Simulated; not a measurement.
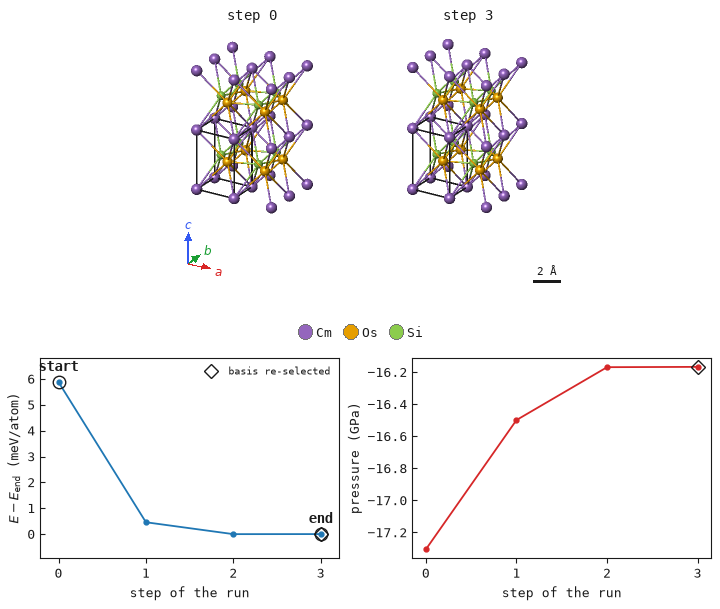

First and last geometry of a relaxation of solid CmSiOs (built on the BaPtSb type) (coarse preliminary run), with the history of the run. Style: ball-and-stick. Shown: the cell of the calculation, repeated 2 × 2 × 2 with one cell outlined, slightly off an axis.

All numbers below come from DFT PBEsol, scalar-relativistic, plane waves, PAW.

The input:
```yaml
crystal:
  lattice:
    - [4.2727913042, 1.0e-10, 0.0]
    - [-2.1363956521, 3.7003458145, 0.0]
    - [0.0, 0.0, 4.6016125094]
  atoms:
    - { symbol: Cm, position: [0.0, 0.0, 0.0], spin: 7.46 }
    - { symbol: Os, position: [0.6666666667, 0.3333333333, 0.5] }
    - { symbol: Si, position: [0.3333333333, 0.6666666667, 0.5] }
basis:
  ecutwfc: 420
  ecutrho_ratio: 4
kpoints:
  mp_grid: { grid: [6, 6, 4] }
hamiltonian:
  xc: pbesol
scf:
  occupations: { method: gaussian, width: 0.05 }
  lower_state_search: "off"
output:
  forces: true
  stress: true
  eigenvalues: true
  populations: true
magnetization:
  spin_polarized: true
relax:
  f_tol: 0.04
  max_steps: 40
  cell: { stress_tol: 0.4, fix: [volume] }
checkpoint:
  read: start.run
  write: ck
  compress: false
  write_wavefunctions: false
  write_every: 100000
```

Launched with:
```bash
dft run input.yaml --threads 4 --pin off --max-ram 4096MiB --backend cpu --events-out ev --progress --plain --runs-dir out
```

Q: What do the curves and the structures tell?

A: It converged. The energy falls by 5.9 meV per atom in 2 accepted moves (3 points after the start). All forces vanish by symmetry, so only the cell relaxes. The pressure goes from −17.31 to −16.17 GPa. At 1 point the geometry stayed and the basis and grid were re-selected for the new cell (energy shift of less than 0.05 meV per atom at most each time). No atom moves by more than 0.005 Å relative to the cell. The drawn cell changes at constant volume: a = b 4.273 → 4.215 Å (−1.3 %), c 4.602 → 4.728 Å (+2.8 %). Among the contacts that change: Os2–Si3 2.467 → 2.434 Å, Cm1–Os2 3.373 → 3.393 Å, Cm1–Si3 3.373 → 3.393 Å. The space group stays P-6m2 (No. 187). The run may lie on a higher electronic state than the lowest, so the end point isn't shown to be the ground-state structure. The run took about 40 core-seconds on a shared host.

```
step  E − E(0), meV/atom  pressure, GPa                      note
   0                0.00         -17.31                          
   1               -5.42         -16.50                          
   2               -5.88         -16.17                          
   3               -5.88         -16.17  same geometry, new basis
```
